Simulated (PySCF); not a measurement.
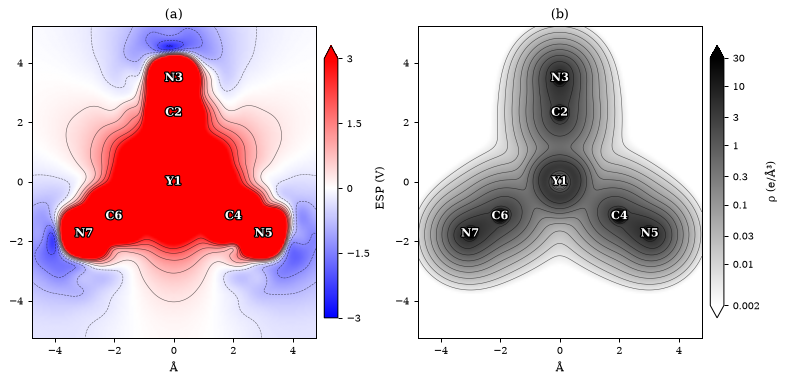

Figure 1: C$_{3}$N$_{3}$Y (Y(CN)3). (a) molecular electrostatic potential; (b) electron density on the molecular plane.

Core potentials replace the inner electrons of Y.

The calculation used RKS PBE0, Y def2-SVP with ECP28, C def2-SVP, N def2-SVP; non-relativistic Hamiltonian with scalar-relativistic core potentials where named; density fitting (PySCF).

Input file:

```
mol = gto.M(atom='''
Y      0.00000    -0.00000     0.00000
C      2.31876    -0.00002    -0.00000
N      3.48522    -0.00003    -0.00000
C     -1.15937     2.00812    -0.00000
N     -1.74259     3.01830    -0.00000
C     -1.15940    -2.00810     0.00000
N     -1.74263    -3.01827     0.00000''',
    basis={'Y': 'def2-SVP', 'C': 'def2-SVP', 'N': 'def2-SVP'},
    ecp={'Y': 'def2-SVP'},
    charge=0, spin=0)
mf = dft.RKS(mol, xc='PBE0')
mf.grids.atom_grid = (75, 302)  # f atoms: at least (60, 302), unpruned
mf = mf.density_fit()  # Y def2-universal-JKFIT, C def2-universal-JKFIT, N def2-universal-JKFIT
mf.conv_tol = 1e-09; mf.max_cycle = 55
mf.kernel(dm0)
```

Command:

```sh
OMP_NUM_THREADS=2 python run.py
```

> What do the fields say about this system?

The section cuts through Y, C and N sites. C–N (1.17 Å): ρ at the midpoint is about 3.5 e/Å³. C–Y (2.32 Å): ρ at the midpoint is about 0.5 e/Å³. Outside the dense part of the molecule the potential is most negative (−2.2 V) near N3, N5 and N7.

Timing: the PySCF run behind this (7 atoms in its input) took 17 s on 2 threads of Arm Neoverse V1. The host was shared, so the time is rough.
